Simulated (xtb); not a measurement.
CH2AlFO (charge −1): geometry relaxation (part 1 of 4)

CH2AlFO, charge −1, multiplicity 2, computed with GFN2-xTB, ALPB solvent ether (xtb 6.7.1 later snapshot).

The geometry was optimised with GFN2-xTB/ALPB(ether).

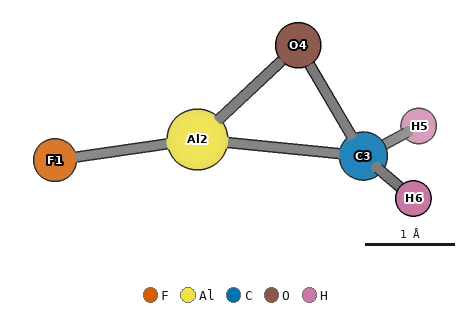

Figure 1. The starting structure (ball-and-stick view, seen at a tilt; atoms are numbered from 1 in the order of the input). Sticks mark near contacts.

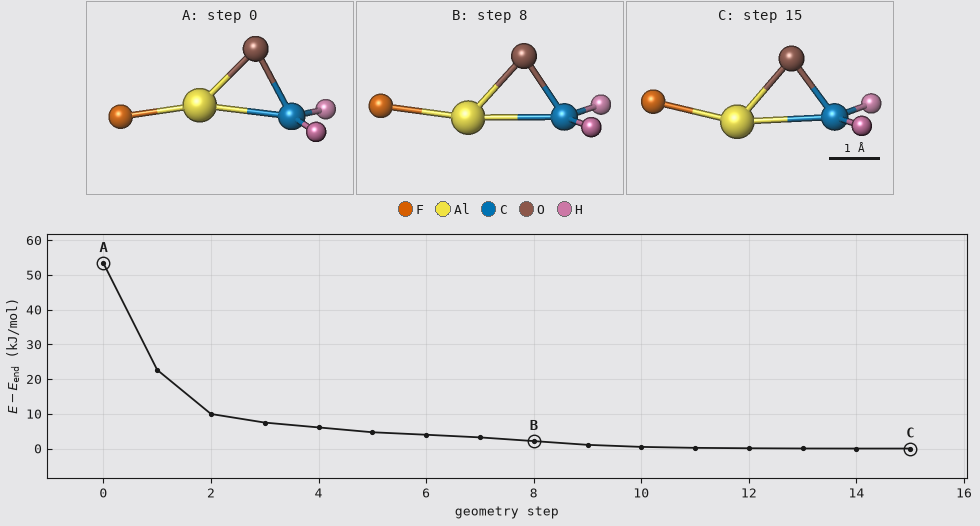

Figure 2. Frames of the relaxation (ball-and-stick view, seen at a tilt) above the curves, on which the letters mark them (steps are counted from 0).

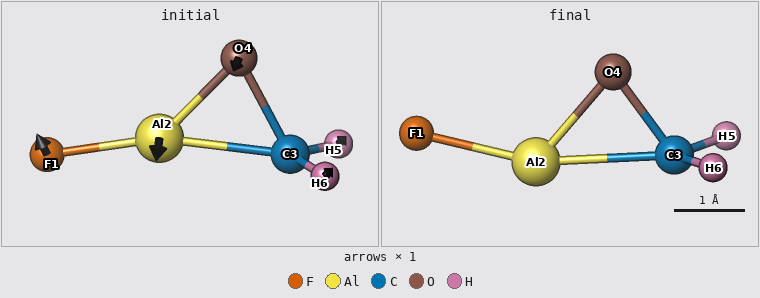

Figure 3. Before (left) and after (right) the relaxation, at one scale (ball-and-stick view, seen at a tilt). The black arrows give the displacements, at true length. The largest move after the best rigid fit is that of Al2, 0.35 Å. Largest moves by element: Al 0.35 Å, F 0.35 Å, O 0.22 Å, H 0.17 Å, C 0.06 Å. Distances before and after: F1–Al2 1.644 → 1.761 Å, Al2–C3 1.893 → 2.000 Å, C3–O4 1.585 → 1.494 Å, Al2–O4 1.675 → 1.760 Å. Among the angles that change: F1–Al2–O4 143.3° → 116.9°, C3–Al2–O4 52.3° → 46.3°, H5–C3–H6 112.3° → 107.2°. Over 15 geometry steps the energy falls by 53.4 kJ/mol. (Atoms are counted from 1 in the order of the input.)

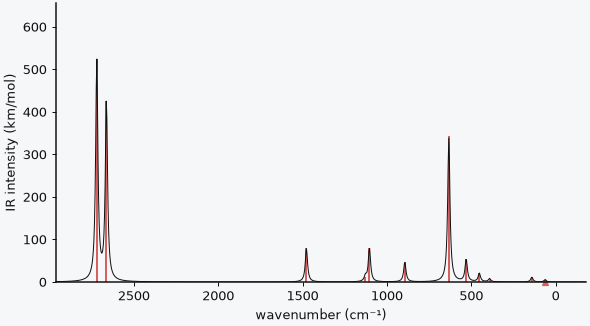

Figure 4. Harmonic infrared spectrum, unscaled: sticks (degenerate modes added up, dark ones marked on the axis) with a Lorentzian envelope of 16 cm⁻¹ full width, scaled to the tallest stick. 12 modes from 62 to 2720 cm⁻¹, none imaginary. The strongest line is at 2720 cm⁻¹ (524 km/mol). All modes, in cm⁻¹ (km/mol): 62 (5.3), 141 (11.3), 391 (7.5), 452 (20), 530 (53), 633 (342), 894 (47), 1103 (80), 1127 (12.3), 1477 (80), 2662 (425), 2720 (524).

The input that produced these results follows, with the program's output.

Input (struc.tmol)
```
$coord
     -0.749049641279     -4.894409560042      1.247049166902  f
     -0.426662364418     -1.926197838831      0.386921424017  al
      0.699444330508      1.447756978598      0.007407726409  c
     -1.673333586095      0.335161825464     -1.444412163358  o
      2.083687614057      2.038636543246     -1.380255961427  h
      0.065913647227      2.999052051565      1.183289807457  h
$end
```

Command:
```bash
xtb struc.tmol --ohess tight --alpb ether --gfn 2 -c -1 -u 1 --parallel 1 | tee out.txt
```

Output
```
* xtb version 6.7.1
   ID    Z sym.   atoms
    1    9 f      1
    2   13 al     2
    3    6 c      3
    4    8 o      4
    5    1 h      5, 6

           -------------------------------------------------
          |                Calculation Setup                |
           -------------------------------------------------

          program call               : xtb struc.tmol --ohess tight --alpb ether --gfn 2 -c -1 -u 1 --parallel 1
          coordinate file            : struc.tmol
          omp threads                :                     1

           -------------------------------------------------
          |                 G F N 2 - x T B                 |
           -------------------------------------------------

      * Hamiltonian:
        H0-scaling (s, p, d)           1.850000    2.230000    2.230000
        zeta-weighting                 0.500000
      * Dispersion:
        s8                             2.700000
        a1                             0.520000
        a2                             5.000000
        s9                             5.000000
      * Repulsion:
        kExp                           1.500000    1.000000
        rExp                           1.000000
      * Coulomb:
        alpha                          2.000000
        third order                    shell-resolved
        anisotropic                    true
        a3                             3.000000
        a5                             4.000000
        cn-shift                       1.200000
        cn-exp                         4.000000
        max-rad                        5.000000

      * Solvation model:               ALPB
        Solvent                        ether
        Parameter file                 internal GFN2-xTB/ALPB
        Dielectric constant                4.3300E+00
        Reference state                gsolv [1 M gas/solution]
        Free energy shift                  4.9534E-03 Eh       3.1083E+00 kcal/mol
        Temperature                        2.9815E+02 K
        Density                            7.1300E-01 kg/L
        Solvent mass                       7.4120E+01 g/mol
        Interaction kernel             P16
        Born radius scaling (c1)           1.5847E+00
        Born radii integrator          GBOBC
        Born offset                        0.0000E+00 a0       0.0000E+00 AA
        H-bond correction              true
        Ion screening                  false
        Surface tension                    1.0000E-05 Eh       1.5569E+01 dyn/cm
        Grid points                               230 per atom

          ...................................................
          :                      SETUP                      :
          :.................................................:
          :  # basis functions                  24          :
          :  # atomic orbitals                  23          :
          :  # shells                           11          :
          :  # electrons                        23          :
          :  max. iterations                   250          :
          :  Hamiltonian                  GFN2-xTB          :
          :  restarted?                      false          :
          :  GBSA solvation                   true          :
          :  PC potential                    false          :
          :  electronic temp.          300.0000000     K    :
          :  accuracy                    1.0000000          :
          :  -> integral cutoff          0.2500000E+02      :
          :  -> integral neglect         0.1000000E-07      :
          :  -> SCF convergence          0.1000000E-05 Eh   :
          :  -> wf. convergence          0.1000000E-03 e    :
          :  Broyden damping             0.4000000          :
          :  net charge                         -1          :
          :  unpaired electrons                  1          :
          ...................................................

 iter      E             dE          RMSdq      gap      omega  full diag
   1    -13.3405192 -0.133405E+02  0.860E+00    1.60       0.0  T
   2    -13.3735743 -0.330552E-01  0.548E+00    2.28       1.0  T
   3    -13.3870472 -0.134729E-01  0.290E+00    2.54       1.0  T
   4    -13.3886708 -0.162354E-02  0.127E+00    3.14       1.0  T
   5    -13.3893065 -0.635724E-03  0.575E-01    3.17       1.0  T
   6    -13.3893121 -0.559759E-05  0.126E-01    3.12       1.0  T
   7    -13.3893429 -0.308424E-04  0.567E-02    3.12       1.0  T
   8    -13.3893460 -0.309968E-05  0.370E-02    3.12       1.1  T
   9    -13.3893460  0.190357E-07  0.140E-02    3.12       2.9  T
  10    -13.3893467 -0.652219E-06  0.230E-03    3.12      17.7  T
  11    -13.3893467 -0.216191E-08  0.103E-03    3.12      39.7  T
  12    -13.3893467  0.347459E-09  0.592E-04    3.12      68.9  T
  13    -13.3893467 -0.115346E-08  0.221E-04    3.12     184.8  T

   *** convergence criteria satisfied after 13 iterations ***

         #    Occupation            Energy/Eh            Energy/eV
      -------------------------------------------------------------
         1        2.0000           -0.6980327             -18.9944
       ...           ...                  ...                  ...
         6        2.0000           -0.4067734             -11.0689
         7        2.0000           -0.4032269             -10.9724
         8        2.0000           -0.3910453             -10.6409
         9        2.0000           -0.3676661             -10.0047
        10        2.0000           -0.3223980              -8.7729
        11        2.0000           -0.2583738              -7.0307
        12        1.0000           -0.1670572              -4.5459 (HOMO)
        13                         -0.0524383              -1.4269 (LUMO)
        14                         -0.0080607              -0.2193
        15                          0.0102985               0.2802
        16                          0.0214439               0.5835
        17                          0.0459817               1.2512
       ...                                ...                  ...
        23                          1.4800183              40.2733
      -------------------------------------------------------------
                  HL-Gap            0.1146189 Eh            3.1189 eV
             Fermi-level           -0.1612316 Eh           -4.3873 eV

 SCC (total)                   0 d,  0 h,  0 min,  0.003 sec
 SCC setup                      ...        0 min,  0.000 sec (  5.421%)
 Dispersion                     ...        0 min,  0.000 sec (  0.866%)
 classical contributions        ...        0 min,  0.000 sec (  0.168%)
 integral evaluation            ...        0 min,  0.000 sec ( 13.327%)
 iterations                     ...        0 min,  0.002 sec ( 59.064%)
 molecular gradient             ...        0 min,  0.001 sec ( 19.386%)
 printout                       ...        0 min,  0.000 sec (  1.424%)

         :::::::::::::::::::::::::::::::::::::::::::::::::::::
         ::                     SUMMARY                     ::
         :::::::::::::::::::::::::::::::::::::::::::::::::::::
         :: total energy             -13.306779217579 Eh    ::
         :: w/o Gsasa/hb/shift       -13.303371957731 Eh    ::
         :: gradient norm              0.069466278805 Eh/a0 ::
         :: HOMO-LUMO gap              3.118938393418 eV    ::
         ::.................................................::
         :: SCC energy               -13.389346493187 Eh    ::
         :: -> isotropic ES            0.194727803738 Eh    ::
         :: -> anisotropic ES         -0.000871299300 Eh    ::
         :: -> anisotropic XC          0.001522404128 Eh    ::
         :: -> dispersion             -0.002729790603 Eh    ::
         :: -> Gsolv                  -0.071243917975 Eh    ::
         ::    -> Gelec               -0.067836658127 Eh    ::
         ::    -> Gsasa               -0.007950938813 Eh    ::
         ::    -> Ghb                 -0.000409758612 Eh    ::
         ::    -> Gshift               0.004953437577 Eh    ::
         :: repulsion energy           0.082567275608 Eh    ::
         :: add. restraining           0.000000000000 Eh    ::
         :: total charge              -1.000000000000 e     ::
         :::::::::::::::::::::::::::::::::::::::::::::::::::::

      -----------------------------------------------------------
     |                   =====================                   |
     |                        A N C O P T                        |
     |                   =====================                   |
     |               Approximate Normal Coordinate               |
     |                Rational Function Optimizer                |
      -----------------------------------------------------------

          ...................................................
          :                      SETUP                      :
          :.................................................:
          :   optimization level             tight          :
          :   max. optcycles                   200          :
          :   ANC micro-cycles                  20          :
          :   degrees of freedom                12          :
          :.................................................:
          :   RF solver                   davidson          :
          :   write xtbopt.log                true          :
          :   linear?                        false          :
          :   energy convergence         0.1000000E-05 Eh   :
          :   grad. convergence          0.8000000E-03 Eh/α :
          :   maximum RF displ.          1.0000000          :
          :   Hlow (freq-cutoff)         0.1000000E-01      :
          :   Hmax (freq-cutoff)         5.0000000          :
          :   S6 in model hess.         20.0000000          :
          ...................................................

generating ANC from exact Hessian ...
Using Lindh-Hessian (1995)
 Shifting diagonal of input Hessian by    0.0000000000000000
 Lowest  eigenvalues of input Hessian
    0.000000    0.000000    0.000000    0.000000    0.000000    0.000000
    0.012128    0.047404    0.050564    0.097579    0.111535    0.191110
    0.311138    0.541355    0.930127    1.086410    1.107999    2.030807
 Highest eigenvalues
    0.311138    0.541355    0.930127    1.086410    1.107999    2.030807

........................................................................
.............................. CYCLE    1 ..............................
........................................................................

 iter      E             dE          RMSdq      gap      omega  full diag
   1    -13.3893467 -0.133893E+02  0.739E-05    3.12       0.0  T
   2    -13.3893467 -0.136957E-10  0.698E-05    3.12     585.2  T
   3    -13.3893467 -0.656186E-11  0.329E-05    3.12    1240.5  T
     SCC iter.                  ...        0 min,  0.000 sec
     gradient                   ...        0 min,  0.000 sec
 * total energy  :   -13.3067792 Eh     change       -0.2004814E-09 Eh
   gradient norm :     0.0694671 Eh/α   predicted     0.0000000E+00 (-100.00%)
   displ. norm   :     0.3949222 α      lambda       -0.1738608E-01
   maximum displ.:     0.3662923 α      in ANC's #2, #7, #8, ...

........................................................................
.............................. CYCLE    2 ..............................
........................................................................

 iter      E             dE          RMSdq      gap      omega  full diag
   1    -13.3852244 -0.133852E+02  0.230E+00    3.32       0.0  T
   2    -13.3854325 -0.208040E-03  0.168E+00    3.29       1.0  T
   3    -13.3852689  0.163557E-03  0.477E-01    3.24       1.0  T
   4    -13.3854181 -0.149214E-03  0.228E-01    3.25       1.0  T
   5    -13.3854595 -0.414348E-04  0.604E-02    3.25       1.0  T
   6    -13.3854596 -0.360914E-07  0.193E-02    3.26       2.1  T
   7    -13.3854597 -0.150197E-06  0.114E-02    3.26       3.6  T
   8    -13.3854598 -0.112820E-06  0.103E-03    3.26      39.6  T
   9    -13.3854598 -0.865404E-09  0.624E-04    3.26      65.4  T
  10    -13.3854598 -0.594635E-10  0.313E-04    3.26     130.6  T
     SCC iter.                  ...        0 min,  0.001 sec
     gradient                   ...        0 min,  0.000 sec
 * total energy  :   -13.3184861 Eh     change       -0.1170692E-01 Eh
   gradient norm :     0.0398167 Eh/α   predicted    -0.1004883E-01 ( -14.16%)
   displ. norm   :     0.2513989 α      lambda       -0.7586111E-02
   maximum displ.:     0.1450527 α      in ANC's #5, #2, #8, ...

........................................................................
.............................. CYCLE    3 ..............................
........................................................................

 iter      E             dE          RMSdq      gap      omega  full diag
   1    -13.3800749 -0.133801E+02  0.161E+00    3.40       0.0  T
   2    -13.3801856 -0.110702E-03  0.105E+00    3.36       1.0  T
   3    -13.3798163  0.369350E-03  0.684E-01    3.31       1.0  T
   4    -13.3801841 -0.367820E-03  0.255E-01    3.31       1.0  T
   5    -13.3802403 -0.562107E-04  0.348E-02    3.32       1.2  T
   6    -13.3802415 -0.115712E-05  0.139E-02    3.33       2.9  T
   7    -13.3802416 -0.873337E-07  0.693E-03    3.33       5.9  T
   8    -13.3802416 -0.250626E-07  0.964E-04    3.33      42.4  T
   9    -13.3802416 -0.718275E-09  0.188E-04    3.33     217.1  T
     SCC iter.                  ...        0 min,  0.001 sec
     gradient                   ...        0 min,  0.000 sec
 * total energy  :   -13.3233223 Eh     change       -0.4836201E-02 Eh
   gradient norm :     0.0203019 Eh/α   predicted    -0.4032783E-02 ( -16.61%)
   displ. norm   :     0.1121842 α      lambda       -0.1408587E-02
   maximum displ.:     0.0575381 α      in ANC's #6, #5, #2, ...

........................................................................
.............................. CYCLE    4 ..............................
........................................................................
```

Cost: the xtb run behind this (6 atoms in its input) took 0.1 s on one thread of Arm Neoverse V2. The host was shared with other jobs.
